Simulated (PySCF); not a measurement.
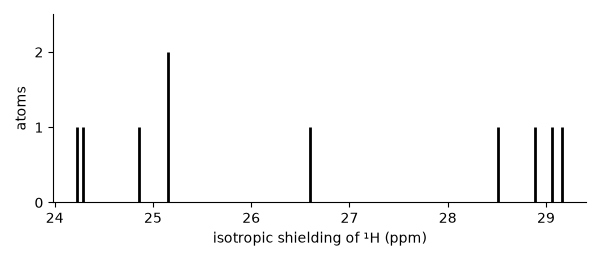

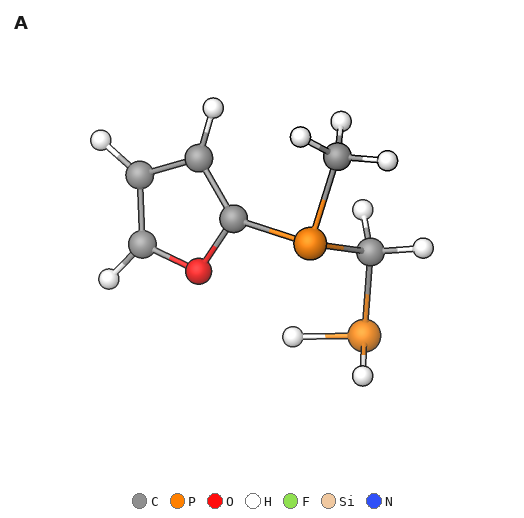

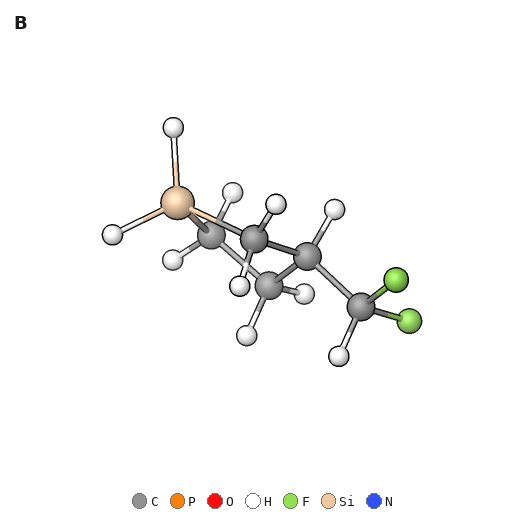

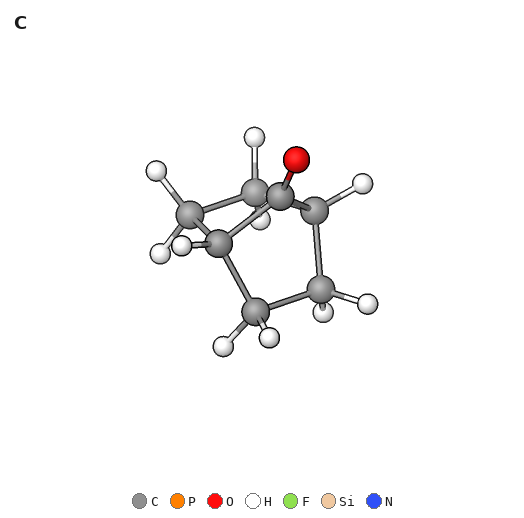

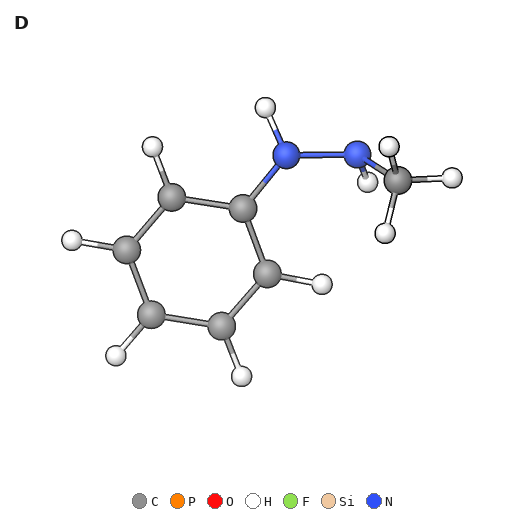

The sticks are computed shieldings of one of the molecules, for one fixed geometry (GFN2-xTB) with near-equal lines merged to their mean. Low shielding means a high chemical shift. Method: GIAO PBE0/pcSseg-1 NMR shielding, non-relativistic, gas phase (PySCF 2.14.0).

### Which molecule gives this pattern?

D, `CNNc1ccccc1`. Its 10 H atoms give lines at 24.23, 24.29, 24.85, 25.15 (2 atoms), 26.60, 28.52, 28.89, 29.06, 29.16 ppm.

The geometry is semi-empirical. Around P, Si such bond lengths and angles can be off by a tenth of an ångström or more and by several degrees, and values that hang on the shape move with them.

Cost: 4 timed runs behind this (PBE0/pcSseg-1 NMR shielding; inputs of 18 to 19 atoms) took 20 s to 2.4 min of wall time each, on one thread of Intel Xeon 6975P-C (where recorded). Some hosts were shared, so the times are rough.
